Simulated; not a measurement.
```sh
dft run in.yaml --threads 2 --pin off --events-out ev --progress --plain --max-ram 4352MiB
```

```yaml
crystal:
  periodic: [false, false, false]
  atoms:
    - {symbol: C, position_ang: [0.264515, 1.902745, -0.923607]}
    - {symbol: C, position_ang: [0.457673, 0.806339, -0.217833]}
    - {symbol: Si, position_ang: [-0.448404, -0.410222, 0.637800]}
    - {symbol: N, position_ang: [-0.630186, -1.680290, 1.538618]}
    - {symbol: H, position_ang: [1.133515, 2.432503, -1.317219]}
    - {symbol: H, position_ang: [-0.700714, 2.343530, -1.158969]}
    - {symbol: H, position_ang: [0.115249, -2.244877, -1.896676]}
    - {symbol: H, position_ang: [0.024012, -2.326594, 1.947367]}
    - {symbol: H, position_ang: [0.502270, -1.639287, -2.102383]}
basis:
  gaussian: {orbitals: def2-TZVPP}
hamiltonian: {xc: r2scan, dispersion: d4}
```

Describe the molecule in this file.

It has 9 atoms: 2 carbon, 5 hydrogen, 1 nitrogen and 1 silicon (C2H5NSi). Judged by distances it falls into 2 fragments: C2H3NSi, H2. The point group is C1. Coordination: 1 C trigonal planar; 1 C bent; 1 Si bent; 1 N bent.

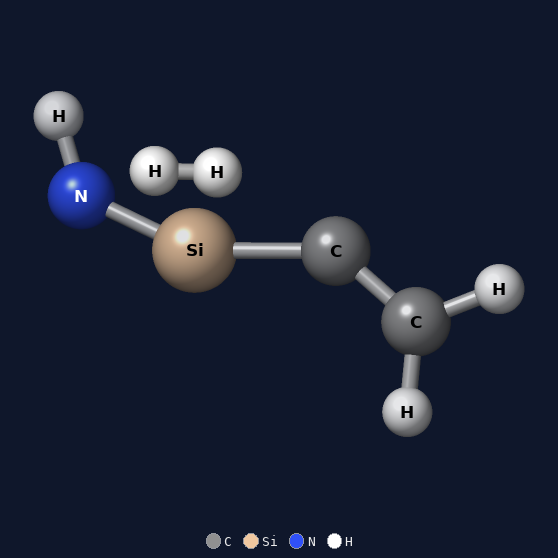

Timing: the r2SCAN-D4/def2-TZVPP run behind this (9 atoms in its input) needed 2.5 s of wall time on 2 threads of Intel Xeon 6975P-C. The host was shared with other jobs. The program was a development build.
